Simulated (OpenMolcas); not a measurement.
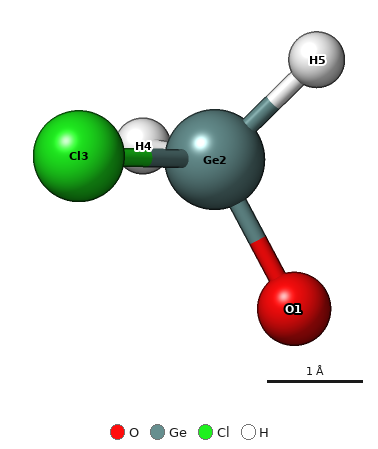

Figure 1. The structure (ball-and-stick view, seen at a tilt; atoms are numbered from 1 in the order of the input). Sticks mark near contacts. Bond lengths as drawn: Cl–Ge 2.14 Å, Ge–H 1.53 Å and Ge–O 1.78 Å.

## Single-point calculation, with input and output: GeH2ClO (part 1 of 3)

- system: GeH2ClO, multiplicity 2
- method: HF/ANO-RCC-MB, ROHF, DKH2 (OpenMolcas 26.06)

The geometry comes from this level: PBE0-D4/def2-TZVP.

## Output
```
--- Start Module: gateway ---

                                              &GATEWAY

                       available to each process: 1.9 GB of memory, 1 thread

++    Symmetry information:
      ---------------------

                    Character Table for C1

                             E
                    a        1  x, y, xy, Rz, z, xz, Ry, yz, Rx, I
--

++    Basis set information:
      ----------------------

      Basis set label: O.ANO-RCC...2S1P.

      Electronic valence basis set:
      ------------------
      Associated Effective Charge   8.000000 au
      Associated Actual Charge      8.000000 au
      Nuclear Model: Point charge

      Shell  nPrim  nBasis  Cartesian Spherical Contaminant
         s      14       2        X
         p       9       1        X

      Basis set label: GE.ANO-RCC...4S3P1D.

      Electronic valence basis set:
      ------------------
      Associated Effective Charge  32.000000 au
      Associated Actual Charge     32.000000 au
      Nuclear Model: Point charge

      Shell  nPrim  nBasis  Cartesian Spherical Contaminant
         s      20       4        X
         p      17       3        X
         d      11       1                 X

      Basis set label: CL.ANO-RCC...3S2P.

      Electronic valence basis set:
      ------------------
      Associated Effective Charge  17.000000 au
      Associated Actual Charge     17.000000 au
      Nuclear Model: Point charge

      Shell  nPrim  nBasis  Cartesian Spherical Contaminant
         s      17       3        X
         p      12       2        X

      Basis set label: H.ANO-RCC...1S.

      Electronic valence basis set:
      ------------------
      Associated Effective Charge   1.000000 au
      Associated Actual Charge      1.000000 au
      Nuclear Model: Point charge

      Shell  nPrim  nBasis  Cartesian Spherical Contaminant
         s       8       1        X
--

++    Molecular structure info:
      -------------------------

                    ************************************************
                    **** Cartesian Coordinates / bohr, angstrom ****
                    ************************************************

     Center  Label                x              y              z                     x              y              z
        1      O1              -0.514761      -1.118340       3.071750             -0.272400      -0.591800       1.625500
        2      GE2              0.233759      -0.153446      -0.065196              0.123700      -0.081200      -0.034500
        3      CL3             -2.545650       2.437936      -1.471908             -1.347100       1.290100      -0.778900
        4      H4               0.153068      -2.539414      -1.698864              0.081000      -1.343800      -0.899000
        5      H5               2.767693       1.233991       0.085794              1.464600       0.653000       0.045400

                    ***************************************
                    *    InterNuclear Distances / bohr    *
                    ***************************************

               1 O1            2 GE2           3 CL3           4 H4            5 H5
    1 O1       0.000000
    2 GE2      3.366264        0.000000
    3 CL3      6.116897        4.052063        0.000000
    4 H4       5.022370        2.892789        5.666445        0.000000
    5 H5       5.022340        2.892853        5.666351        4.925429        0.000000

                    *******************************************
                    *    InterNuclear Distances / angstrom    *
                    *******************************************

               1 O1            2 GE2           3 CL3           4 H4            5 H5
    1 O1       0.000000
    2 GE2      1.781350        0.000000
    3 CL3      3.236922        2.144259        0.000000
    4 H4       2.657724        1.530798        2.998553        0.000000
    5 H5       2.657708        1.530832        2.998504        2.606425        0.000000

                    **************************************
                    *    Valence Bond Angles / degree    *
                    **************************************
                          Atom centers                 Phi
                      4 H4       2 GE2      5 H5       116.71
--

            Nuclear Potential Energy            264.04762019 au

--- Stop Module: gateway /rc=_RC_ALL_IS_WELL_ ---

--- Start Module: seward ---

                                              &SEWARD

                       available to each process: 1.9 GB of memory, 1 thread

               SEWARD will generate:
                  Multipole Moment integrals up to order  2
                  Kinetic Energy integrals
                  Nuclear Attraction integrals (point charge)
                  One-Electron Hamiltonian integrals
                  Velocity integrals
                  Relativistic Douglas-Kroll-Hess integrals:
                    - Parametrization         : EXP
                    - DKH order of Hamiltonian: 2
                    - DKH order of Properties : 0
                         - multipole moment operators
                         - electric potential operators
                         - contact operators
                  Orbital angular momentum around ( -0.6070   0.4311  -0.0692 )
                  Velocity quadrupole around ( -0.6070   0.4311  -0.0692 )
                  Atomic mean-field integrals
                  Two-Electron Repulsion integrals

                   Integrals are discarded if absolute value <: 1.00E-14
                   Integral cutoff threshold is set to       <: 1.00E-16

            Nuclear Potential Energy            264.04762019 au

      Basis set specifications :
      Symmetry species         a
      Basis functions           34

--- Stop Module: seward /rc=_RC_ALL_IS_WELL_ ---
--- Module seward spent 2 seconds ---

--- Start Module: scf ---

                                                &SCF

                       available to each process: 1.9 GB of memory, 1 thread

++    Input section:
      --------------

      Header of the integral files:

      Cartesian coordinates in angstrom:
      -----------------------------------------------------
      No.  Label        X            Y            Z
      -----------------------------------------------------
       1   O1        -0.27240000  -0.59180000   1.62550000
       2   GE2        0.12370000  -0.08120000  -0.03450000
       3   CL3       -1.34710000   1.29010000  -0.77890000
       4   H4         0.08100000  -1.34380000  -0.89900000
       5   H5         1.46460000   0.65300000   0.04540000
      -----------------------------------------------------
      Nuclear repulsion energy =  264.04762019
--

++    Orbital specifications:
      -----------------------

      Symmetry species               1
                                     a
      Frozen orbitals                0
      Occupied orbitals alpha       30
      Occupied orbitals beta        29
      Secondary orbitals alpha       4
      Secondary orbitals beta        5
      Deleted orbitals               0
      Total number of orbitals      34
      Number of basis functions     34
--

      Molecular charge                           0.000

++    Optimization specifications:
      ----------------------------

      SCF Algorithm: Conventional USCF
      D(i)-D(i-1) density differences are used
      Number of density matrices in core                 5
      Maximum number of NDDO SCF iterations            400
      Maximum number of HF SCF iterations              400
      Threshold for SCF energy change             1.00E-09
      Threshold for density matrix                1.00E-04
      Threshold for Fock matrix                   1.50E-04
      Threshold for linear dependence             1.00E-09
      Threshold at which DIIS is turned on        1.50E-01
      Maximum depth in the DIIS procedure                5
      Maximum depth in the BFGS Hessian update          30
      Threshold at which QNR/C2DIIS is turned on  7.50E-02
      Threshold for Norm(delta) (QNR/C2DIIS)      1.00E-03
      All orbitals punched on: UHFORB
--

      Input vectors read from INPORB
      Orbital file label: *Guess orbitals

++ Convergence information
                               UHF SCF        iterations: Energy and convergence statistics

Iter     Tot. SCF        One-elec.       Two-elec.     Energy      Max Dij or  Max Fij      DNorm      TNorm      AccCon     Time
         Energy          Energy          Energy        Change      Delta Norm                                                in Sec.

 The total and one-electron energies are shifted by a value of      2000. a.u.

   1  -633.279182519 -2181.425890274  1284.099087569   0.00E+00    6.60E-01*   1.46E-01*    1.08E+01   2.79E+02   None         0.
   2  -632.525867084 -2190.039139241  1293.465651971   7.53E-01*   4.62E-01*   1.62E-01*    5.97E+00   2.80E+02   EDIIS        0.
   3  -633.785258283 -2186.318552484  1288.485674016  -1.26E+00*   2.40E-01*   1.37E-01*    2.14E+00   2.79E+02   EDIIS        0.
   4  -633.883001013 -2185.983441721  1288.052820522  -9.77E-02*   1.93E-01*   5.89E-02*    1.65E+00   2.79E+02   EDIIS        0.
   5  -633.897293311 -2186.089003652  1288.144090155  -1.43E-02*   4.94E-02*   1.39E-02*    4.37E-01   2.79E+02   EDIIS        0.
   6  -633.899012166 -2186.073996575  1288.127364223  -1.72E-03*   1.42E-02*   6.94E-03*    1.75E-01   2.79E+02   c2DIIS       0.
   7  -633.899350145 -2186.088099529  1288.141129197  -3.38E-04*   1.37E-02*   1.72E-03*    5.91E-02   2.79E+02   QNRc2DIIS    0.
   8  -633.899409625 -2186.087545261  1288.140515450  -5.95E-05*   3.15E-02*   1.44E-03*    2.77E-02   2.79E+02   QNRc2DIIS    0.
   9  -633.899468177 -2186.091898308  1288.144809946  -5.86E-05*   2.57E-03*   4.07E-04*    6.22E-02   2.79E+02   QNRc2DIIS    0.
  10  -633.899469683 -2186.091708617  1288.144618748  -1.51E-06*   3.61E-03*   2.73E-04*    5.28E-03   2.79E+02   QNRc2DIIS    0.
  11  -633.899470719 -2186.091111465  1288.144020560  -1.04E-06*   9.23E-04    5.00E-05     7.45E-03   2.79E+02   QNRc2DIIS    0.
  12  -633.899470790 -2186.091261331  1288.144170355  -7.15E-08*   2.62E-04    1.66E-05     1.69E-03   2.79E+02   QNRc2DIIS    0.
  13  -633.899470795 -2186.091334006  1288.144243025  -5.00E-09*   2.43E-05    3.31E-06     4.84E-04   2.79E+02   QNRc2DIIS    0.
  14  -633.899470795 -2186.091318773  1288.144227792  -1.27E-10    2.04E-05    1.50E-06     5.15E-05   2.79E+02   QNRc2DIIS    0.

       Convergence after  14 Iterations
--

 *****************************************************************************************************************************
 *                                             SCF/KS-DFT Program, Final results                                             *
 *                                                       Final Results                                                       *
 *****************************************************************************************************************************

::    Total SCF energy                              -2633.8994707953
      One-electron energy                           -4186.0913187735
      Two-electron energy                            1288.1442277923
      Nuclear repulsion energy                        264.0476201859
      Kinetic energy (interpolated)                  2774.2270637899
      Virial theorem                                    0.9494174090
      Total spin, S(S+1)                                0.7579082643
      Total spin, S                                     0.5039463453
      Max non-diagonal density matrix element           0.0000090343
      Max non-diagonal Fock matrix element              0.0000018906

      No orbitals printed

++    Static properties:
      ------------------

      LoProp Charges per center

                   O1       GE2      CL3      H4       H5
      Nuclear      8.0000  32.0000  17.0000   1.0000   1.0000
      Electronic  -8.3451 -31.3300 -17.2715  -1.0267  -1.0267

      Total       -0.3451   0.6700  -0.2715  -0.0267  -0.0267
--

      No orbitals printed

++    Molecular charges:
      ------------------

      Mulliken charges per centre
      ---------------------------

                            O1                      GE2                     CL3                     H4                      H5
                     alpha        beta       alpha        beta       alpha        beta       alpha        beta       alpha        beta
      Total        4.7573      3.6814     15.5278     15.6589      8.6714      8.6853      0.5217      0.4872      0.5217      0.4872
      Total              8.4387                 31.1868                 17.3567                  1.0089                  1.0089

      Charge           -0.4387                  0.8132                 -0.3567                 -0.0089                 -0.0089

      Total electronic charge=   59.000000

      Total            charge=   -0.000000
--

++    Static properties:
      ------------------

      LoProp Charges per center

                   O1       GE2      CL3      H4       H5
      Nuclear      8.0000  32.0000  17.0000   1.0000   1.0000
      Electronic  -8.3451 -31.3300 -17.2715  -1.0267  -1.0267

      Total       -0.3451   0.6700  -0.2715  -0.0267  -0.0267
--
```

Timing: the OpenMolcas run behind this (5 atoms in its input) took 3.3 s of wall time on one thread of Intel Xeon 6975P-C (Granite Rapids). Launch command: `pymolcas step1.inp > step1.log`. The host was shared with other jobs, which can slow a run.
